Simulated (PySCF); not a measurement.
# C₂H₈OSSi: core binding energies at several levels of theory, part 2 of 4

PySCF 2.14.0. Atoms count from 0. Earlier steps stand in the parts before.

## Step 5: X-ray photoelectron lines: PBE0, X2C

Job settings and geometry (Å):

```
{"job": {"kind": "xps", "xc": "PBE0"}, "charge": 0, "multiplicity": 1}
C     -2.396606     0.031367     0.566250
S     -1.603985    -0.743899    -0.857519
C      0.081966    -0.814903    -0.235606
O      0.616539     0.459848    -0.031634
Si     2.220092     0.743288     0.336670
H     -3.441615     0.225913     0.289032
H     -1.904106     0.985560     0.798936
H     -2.378624    -0.627208     1.448441
H      0.642922    -1.384994    -1.000036
H      0.096166    -1.398973     0.704653
H      3.106707     0.175711    -0.726749
H      2.588055     0.110543     1.642506
H      2.377770     2.218674     0.418190
```

With the program's defaults for keys left out, this is: delta-SCF UKS PBE0, pcX-2 on the ionised atom, pcseg-1 elsewhere, spin-free X2C.

What it wrote:

```text
ground state, core basis on atom 0 (C), 149 functions
  cycle   1  E = -844.99187008  |g| = 5.86e-01
  cycle   2  E = -844.88890884  |g| = 9.43e-01
  cycle   3  E = -845.05922910  |g| = 7.14e-02
  cycle   4  E = -845.06017488  |g| = 3.39e-02
  cycle   5  E = -845.06047895  |g| = 8.16e-03
  cycle   6  E = -845.06049612  |g| = 1.75e-03
  cycle   7  E = -845.06049626  |g| = 3.30e-04
  E(ground) = -845.06076997 Eh
hole in C 1s of atom 0
  cycle   1  E = -833.81638593  |g| = 1.51e+00
  cycle   2  E = -833.32632515  |g| = 1.69e+00
  cycle   3  E = -834.33854622  |g| = 2.89e-01
  cycle   4  E = -834.37272425  |g| = 8.99e-02
  cycle   5  E = -834.37683317  |g| = 2.82e-02
  cycle   6  E = -834.37721525  |g| = 7.30e-03
  cycle   7  E = -834.37724711  |g| = 2.94e-03
  cycle   8  E = -834.37725319  |g| = 1.75e-03
  cycle   9  E = -834.37725562  |g| = 5.15e-04
  cycle  10  E = -834.37725585  |g| = 1.82e-04
  E(ion) = -834.37755051 Eh   <S^2> = 0.7657   hole on atom = 1.000   binding energy = 290.705 eV
ground state, core basis on atom 1 (S), 160 functions
  cycle   1  E = -845.19795769  |g| = 2.78e-01
  cycle   2  E = -845.19804024  |g| = 3.41e-02
  cycle   3  E = -845.19803323  |g| = 2.64e-02
  cycle   4  E = -845.19816376  |g| = 5.61e-03
  cycle   5  E = -845.19817158  |g| = 9.67e-04
  cycle   6  E = -845.19817268  |g| = 1.01e-04
  E(ground) = -845.19860513 Eh
hole in S 1s of atom 1
  cycle   1  E = -753.07198189  |g| = 5.13e+00
  cycle   2  E = -753.44000964  |g| = 2.10e+00
  cycle   3  E = -753.95301031  |g| = 8.25e-01
  cycle   4  E = -754.23169495  |g| = 3.07e-01
  cycle   5  E = -754.26730246  |g| = 1.27e-01
  cycle   6  E = -754.27351671  |g| = 2.01e-02
  cycle   7  E = -754.27366721  |g| = 9.45e-03
  cycle   8  E = -754.27370680  |g| = 8.59e-04
  cycle   9  E = -754.27370781  |g| = 3.19e-04
  E(ion) = -754.27408111 Eh   <S^2> = 0.7516   hole on atom = 1.000   binding energy = 2474.182 eV
hole in S 2p of atom 1
  cycle   1  E = -838.56367652  |g| = 1.52e+00
  cycle   2  E = -838.57005991  |g| = 1.17e+00
  cycle   3  E = -838.96076857  |g| = 2.49e-01
  cycle   4  E = -838.98531492  |g| = 1.28e-01
  cycle   5  E = -838.99126640  |g| = 3.81e-02
  cycle   6  E = -838.99186912  |g| = 7.75e-03
  cycle   7  E = -838.99189755  |g| = 1.22e-03
  cycle   8  E = -838.99189755  |g| = 3.15e-04
  E(ion) = -838.99226020 Eh   <S^2> = 0.7520   hole on atom = 1.001   binding energy = 168.883 eV
  2p3/2 = 168.608 eV   2p1/2 = 169.838 eV
ground state, core basis on atom 2 (C), 149 functions
  cycle   1  E = -845.06290523  |g| = 5.95e-02
  cycle   2  E = -845.06286926  |g| = 2.28e-02
  cycle   3  E = -845.06288646  |g| = 2.12e-02
  cycle   4  E = -845.06299380  |g| = 1.18e-03
  cycle   5  E = -845.06299453  |g| = 2.28e-04
  E(ground) = -845.06333771 Eh
hole in C 1s of atom 2
  cycle   1  E = -833.75519145  |g| = 1.52e+00
  cycle   2  E = -832.76922716  |g| = 2.03e+00
  cycle   3  E = -834.25977475  |g| = 3.54e-01
  cycle   4  E = -834.30958347  |g| = 1.43e-01
  cycle   5  E = -834.31882432  |g| = 6.11e-02
  cycle   6  E = -834.32019592  |g| = 1.23e-02
  cycle   7  E = -834.32027417  |g| = 3.31e-03
  cycle   8  E = -834.32028527  |g| = 1.78e-03
  cycle   9  E = -834.32028706  |g| = 7.49e-04
  cycle  10  E = -834.32028746  |g| = 2.77e-04
  E(ion) = -834.32066394 Eh   <S^2> = 0.7677   hole on atom = 1.000   binding energy = 292.323 eV
ground state, core basis on atom 3 (O), 149 functions
  cycle   1  E = -845.09256654  |g| = 9.31e-02
  cycle   2  E = -845.09233623  |g| = 5.03e-02
  cycle   3  E = -845.09243414  |g| = 4.54e-02
  cycle   4  E = -845.09277513  |g| = 3.51e-03
  cycle   5  E = -845.09277694  |g| = 7.38e-04
  cycle   6  E = -845.09277705  |g| = 9.92e-05
  E(ground) = -845.09254371 Eh
hole in O 1s of atom 3
  cycle   1  E = -824.50974833  |g| = 2.24e+00
  cycle   2  E = -823.84301424  |g| = 2.30e+00
  cycle   3  E = -825.22479772  |g| = 4.94e-01
  cycle   4  E = -825.29365088  |g| = 2.96e-01
  cycle   5  E = -825.34144489  |g| = 4.82e-02
  cycle   6  E = -825.34233802  |g| = 1.08e-02
  cycle   7  E = -825.34240407  |g| = 3.49e-03
  cycle   8  E = -825.34241049  |g| = 1.18e-03
  cycle   9  E = -825.34241228  |g| = 3.16e-04
  E(ion) = -825.34203321 Eh   <S^2> = 0.7587   hole on atom = 1.000   binding energy = 537.439 eV
ground state, core basis on atom 4 (Si), 160 functions
  cycle   1  E = -845.13200606  |g| = 2.15e-01
  cycle   2  E = -845.13140373  |g| = 8.55e-02
  cycle   3  E = -845.13112237  |g| = 9.09e-02
  cycle   4  E = -845.13263875  |g| = 7.51e-03
  cycle   5  E = -845.13264432  |g| = 6.09e-04
  cycle   6  E = -845.13264527  |g| = 1.81e-04
  E(ground) = -845.13255280 Eh
hole in Si 1s of atom 4
  cycle   1  E = -776.25203322  |g| = 4.38e+00
  cycle   2  E = -775.39103610  |g| = 2.24e+00
  cycle   3  E = -773.71300922  |g| = 1.84e+00
  cycle   4  E = -777.25230488  |g| = 3.54e-01
  cycle   5  E = -777.29185422  |g| = 2.60e-01
  cycle   6  E = -777.31679066  |g| = 9.36e-02
  cycle   7  E = -777.32089733  |g| = 1.71e-02
  cycle   8  E = -777.32104391  |g| = 8.11e-03
  cycle   9  E = -777.32108054  |g| = 3.25e-03
  cycle  10  E = -777.32108749  |g| = 6.85e-04
  cycle  11  E = -777.32108890  |g| = 2.79e-04
  E(ion) = -777.32095124 Eh   <S^2> = 0.7520   hole on atom = 1.000   binding energy = 1845.248 eV
hole in Si 2p of atom 4
  cycle   1  E = -840.86422484  |g| = 1.22e+00
  cycle   2  E = -839.78822701  |g| = 1.42e+00
  cycle   3  E = -840.96273260  |g| = 5.65e-01
  cycle   4  E = -841.17090610  |g| = 1.28e-01
  cycle   5  E = -841.17921209  |g| = 1.10e-01
  cycle   6  E = -841.18405605  |g| = 2.58e-02
  cycle   7  E = -841.18434946  |g| = 5.00e-03
  cycle   8  E = -841.18436211  |g| = 2.15e-03
  cycle   9  E = -841.18436416  |g| = 4.92e-04
  E(ion) = -841.18421022 Eh   <S^2> = 0.7530   hole on atom = 1.002   binding energy = 107.440 eV
  2p3/2 = 107.200 eV   2p1/2 = 107.817 eV
```

Run time: 50 s. Hardware: 1 thread of Arm Neoverse V1, shared host; peak memory 0.72 GiB.

The holes in one table. −ε is the ground-state orbital energy:

```
       hole  stands for                environment  ΔSCF (eV; 2p as the shell's mean)  −ε (eV)   ⟨S²⟩
  C1s on C0          C0  methyl carbon bonded to S                             290.71    279.0  0.766
  S1s on S1          S1             sulfide sulfur                            2474.18   2429.6  0.752
  S2p on S1          S1             sulfide sulfur                             169.02    161.2  0.752
  C1s on C2          C2  sp3 CH2 bonded to O and S                             292.32    280.7  0.768
  O1s on O3          O3     oxygen bonded to C, Si                             537.44    523.3  0.759
Si1s on Si4         Si4   silicon bonded to O, 3 H                            1845.25   1807.3  0.752
Si2p on Si4         Si4   silicon bonded to O, 3 H                             107.41    100.1  0.753
```

With the spin-orbit splitting: S1 2p3/2 168.61, 2p1/2 169.84 eV; Si4 2p3/2 107.20, 2p1/2 107.82 eV. The table gives each 2p level as the mean over the whole 2p shell (two parts 2p3/2, one part 2p1/2), which differs a little from the single hole in the log.

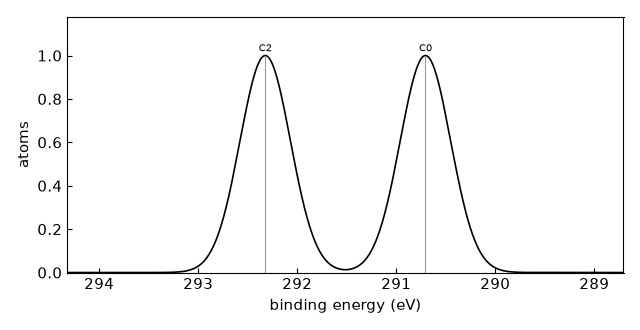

The C1s photoelectron lines, weighted by the number of atoms. Lines are broadened to a width of 0.60 eV (Gaussian).

## Step 6: Core-electron binding energies: PBE, X2C

The job, as its differences from that of step 5:

```diff
@@ -1,2 +1,2 @@
-{"job": {"kind": "xps", "xc": "PBE0"}, "charge": 0, "multiplicity": 1}
+{"job": {"kind": "xps", "xc": "PBE"}, "charge": 0, "multiplicity": 1}
 C     -2.396606     0.031367     0.566250
```

With the program's defaults for keys left out, this is: delta-SCF UKS PBE, pcX-2 on the ionised atom, pcseg-1 elsewhere, spin-free X2C.

What it wrote:

```text
ground state, core basis on atom 0 (C), 149 functions
  cycle   1  E = -844.88946177  |g| = 6.98e-01
  cycle   2  E = -844.44579487  |g| = 1.62e+00
  cycle   3  E = -844.98354979  |g| = 1.66e-01
  cycle   4  E = -844.98877245  |g| = 8.94e-02
  cycle   5  E = -844.99070956  |g| = 2.46e-02
  cycle   6  E = -844.99087527  |g| = 6.88e-03
  cycle   7  E = -844.99088742  |g| = 1.26e-03
  cycle   8  E = -844.99089036  |g| = 3.53e-04
  E(ground) = -844.99125395 Eh
hole in C 1s of atom 0
  cycle   1  E = -833.75965270  |g| = 1.52e+00
  cycle   2  E = -831.85492702  |g| = 2.36e+00
  cycle   3  E = -834.11764132  |g| = 6.13e-01
  cycle   4  E = -834.20222477  |g| = 5.13e-01
  cycle   5  E = -834.31321526  |g| = 1.40e-01
  cycle   6  E = -834.32049326  |g| = 5.32e-02
  cycle   7  E = -834.32176437  |g| = 1.57e-02
  cycle   8  E = -834.32187823  |g| = 4.37e-03
  cycle   9  E = -834.32188577  |g| = 9.42e-04
  cycle  10  E = -834.32188627  |g| = 2.90e-04
  E(ion) = -834.32227701 Eh   <S^2> = 0.7624   hole on atom = 1.000   binding energy = 290.318 eV
ground state, core basis on atom 1 (S), 160 functions
  cycle   1  E = -845.12937610  |g| = 3.55e-01
  cycle   2  E = -845.12939617  |g| = 5.13e-02
  cycle   3  E = -845.12919100  |g| = 4.91e-02
  cycle   4  E = -845.12964604  |g| = 1.31e-02
  cycle   5  E = -845.12968990  |g| = 3.44e-03
  cycle   6  E = -845.12969195  |g| = 4.95e-04
  E(ground) = -845.13023308 Eh
hole in S 1s of atom 1
  cycle   1  E = -753.04436547  |g| = 5.17e+00
  cycle   2  E = -751.12224382  |g| = 2.93e+00
  cycle   3  E = -738.64793933  |g| = 3.27e+00
  cycle   4  E = -754.12994285  |g| = 4.02e-01
  cycle   5  E = -754.18766468  |g| = 3.62e-01
  cycle   6  E = -754.24824584  |g| = 1.14e-01
  cycle   7  E = -754.25342779  |g| = 5.38e-02
  cycle   8  E = -754.25466782  |g| = 2.21e-02
  cycle   9  E = -754.25488556  |g| = 1.92e-03
  cycle  10  E = -754.25488827  |g| = 8.63e-04
  cycle  11  E = -754.25488874  |g| = 4.04e-04
  E(ion) = -754.25534678 Eh   <S^2> = 0.7512   hole on atom = 1.000   binding energy = 2472.832 eV
hole in S 2p of atom 1
  cycle   1  E = -838.50770617  |g| = 1.53e+00
  cycle   2  E = -836.50566215  |g| = 2.00e+00
  cycle   3  E = -838.56430162  |g| = 7.85e-01
  cycle   4  E = -838.91067754  |g| = 2.35e-01
  cycle   5  E = -838.91846720  |g| = 2.23e-01
  cycle   6  E = -838.93863265  |g| = 2.27e-02
  cycle   7  E = -838.93885103  |g| = 1.19e-02
  cycle   8  E = -838.93892125  |g| = 3.09e-03
  cycle   9  E = -838.93892549  |g| = 7.29e-04
  cycle  10  E = -838.93892542  |g| = 2.81e-04
  E(ion) = -838.93936952 Eh   <S^2> = 0.7512   hole on atom = 1.001   binding energy = 168.462 eV
  2p3/2 = 168.215 eV   2p1/2 = 169.463 eV
ground state, core basis on atom 2 (C), 149 functions
  cycle   1  E = -844.99291244  |g| = 7.37e-02
  cycle   2  E = -844.99271018  |g| = 3.59e-02
  cycle   3  E = -844.99256742  |g| = 4.31e-02
  cycle   4  E = -844.99301389  |g| = 2.54e-03
  cycle   5  E = -844.99301543  |g| = 6.42e-04
  cycle   6  E = -844.99301602  |g| = 2.25e-04
  E(ground) = -844.99346153 Eh
hole in C 1s of atom 2
  cycle   1  E = -833.70114784  |g| = 1.53e+00
  cycle   2  E = -831.06339849  |g| = 2.76e+00
  cycle   3  E = -834.03860690  |g| = 6.87e-01
  cycle   4  E = -834.13169455  |g| = 5.80e-01
  cycle   5  E = -834.25903103  |g| = 1.43e-01
  cycle   6  E = -834.26679409  |g| = 4.17e-02
  cycle   7  E = -834.26770904  |g| = 1.21e-02
  cycle   8  E = -834.26777882  |g| = 4.26e-03
  cycle   9  E = -834.26778858  |g| = 8.41e-04
  cycle  10  E = -834.26778954  |g| = 2.74e-04
  E(ion) = -834.26826991 Eh   <S^2> = 0.7638   hole on atom = 1.000   binding energy = 291.847 eV
ground state, core basis on atom 3 (O), 149 functions
  cycle   1  E = -845.02217680  |g| = 1.16e-01
  cycle   2  E = -845.02119186  |g| = 8.53e-02
  cycle   3  E = -845.02115152  |g| = 8.75e-02
  cycle   4  E = -845.02245184  |g| = 8.23e-03
  cycle   5  E = -845.02246807  |g| = 1.91e-03
  cycle   6  E = -845.02247028  |g| = 3.36e-04
  E(ground) = -845.02220358 Eh
hole in O 1s of atom 3
  cycle   1  E = -824.44757656  |g| = 2.26e+00
  cycle   2  E = -822.47396950  |g| = 2.90e+00
  cycle   3  E = -824.85317103  |g| = 8.63e-01
  cycle   4  E = -825.06701635  |g| = 6.25e-01
  cycle   5  E = -825.27786851  |g| = 1.07e-01
  cycle   6  E = -825.28182575  |g| = 3.84e-02
  cycle   7  E = -825.28252360  |g| = 1.58e-02
  cycle   8  E = -825.28266235  |g| = 3.05e-03
  cycle   9  E = -825.28266747  |g| = 5.82e-04
  cycle  10  E = -825.28266689  |g| = 1.46e-04
  E(ion) = -825.28218650 Eh   <S^2> = 0.7572   hole on atom = 1.000   binding energy = 537.153 eV
ground state, core basis on atom 4 (Si), 160 functions
  cycle   1  E = -845.06293963  |g| = 2.73e-01
  cycle   2  E = -845.06142425  |g| = 1.15e-01
  cycle   3  E = -845.05828297  |g| = 1.69e-01
  cycle   4  E = -845.06358426  |g| = 1.98e-02
  cycle   5  E = -845.06365531  |g| = 2.66e-03
  cycle   6  E = -845.06365475  |g| = 8.75e-04
  cycle   7  E = -845.06365691  |g| = 2.20e-04
  E(ground) = -845.06358131 Eh
hole in Si 1s of atom 4
  cycle   1  E = -776.21707018  |g| = 4.41e+00
  cycle   2  E = -774.43633411  |g| = 2.77e+00
  cycle   3  E = -768.51794246  |g| = 2.60e+00
  cycle   4  E = -776.33278406  |g| = 9.81e-01
  cycle   5  E = -777.20844413  |g| = 3.47e-01
  cycle   6  E = -777.27955829  |g| = 1.76e-01
  cycle   7  E = -777.28759723  |g| = 1.27e-01
  cycle   8  E = -777.29620812  |g| = 4.85e-02
  cycle   9  E = -777.29714542  |g| = 2.98e-02
  cycle  10  E = -777.29760274  |g| = 5.28e-03
  cycle  11  E = -777.29762026  |g| = 1.70e-03
  cycle  12  E = -777.29762239  |g| = 6.52e-04
  cycle  13  E = -777.29762235  |g| = 1.09e-04
  E(ion) = -777.29748135 Eh   <S^2> = 0.7516   hole on atom = 1.000   binding energy = 1844.010 eV
hole in Si 2p of atom 4
  cycle   1  E = -840.80473599  |g| = 1.23e+00
  cycle   2  E = -839.15125901  |g| = 1.72e+00
  cycle   3  E = -840.79745506  |g| = 6.85e-01
  cycle   4  E = -841.11157290  |g| = 1.53e-01
  cycle   5  E = -841.11138400  |g| = 2.10e-01
  cycle   6  E = -841.12863323  |g| = 4.95e-02
  cycle   7  E = -841.12990975  |g| = 1.20e-02
  cycle   8  E = -841.13000596  |g| = 4.07e-03
  cycle   9  E = -841.13001478  |g| = 1.14e-03
  cycle  10  E = -841.13001621  |g| = 2.33e-04
  E(ion) = -841.12985264 Eh   <S^2> = 0.7529   hole on atom = 1.002   binding energy = 107.042 eV
  2p3/2 = 106.791 eV   2p1/2 = 107.416 eV
```

Run time: 25 s. Hardware: 1 thread of Arm Neoverse V1, shared host; peak memory 0.63 GiB.

Binding energies by hole, beside the orbital energy of the ground state; the difference holds orbital relaxation and, for a density functional, its self-interaction error:

```csv
hole,stands for,environment,ΔSCF (eV; 2p as the shell's mean),−ε (eV),⟨S²⟩
C1s on C0,C0,methyl carbon bonded to S,290.32,269.7,0.762
S1s on S1,S1,sulfide sulfur,2472.83,2402.7,0.751
S2p on S1,S1,sulfide sulfur,168.63,154.5,0.751
C1s on C2,C2,sp3 CH2 bonded to O and S,291.85,271.4,0.764
O1s on O3,O3,"oxygen bonded to C, Si",537.15,510.9,0.757
Si1s on Si4,Si4,"silicon bonded to O, 3 H",1844.01,1784.1,0.752
Si2p on Si4,Si4,"silicon bonded to O, 3 H",107.00,94.6,0.753
```

With the spin-orbit splitting: S1 2p3/2 168.22, 2p1/2 169.46 eV; Si4 2p3/2 106.79, 2p1/2 107.42 eV. The table gives each 2p level as the mean over the whole 2p shell (two parts 2p3/2, one part 2p1/2), which differs a little from the single hole in the log.

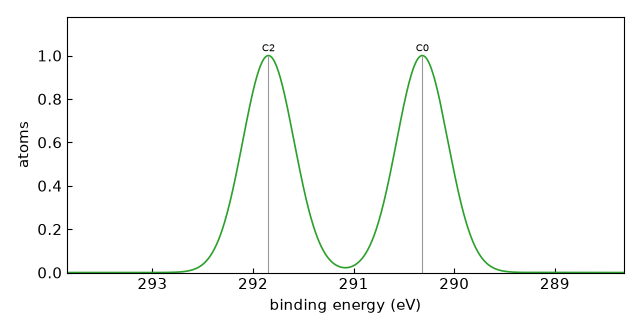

The C1s photoelectron lines, weighted by the number of atoms. Lines are broadened to a width of 0.60 eV (Gaussian).

(Continued in part 3 of 4.)
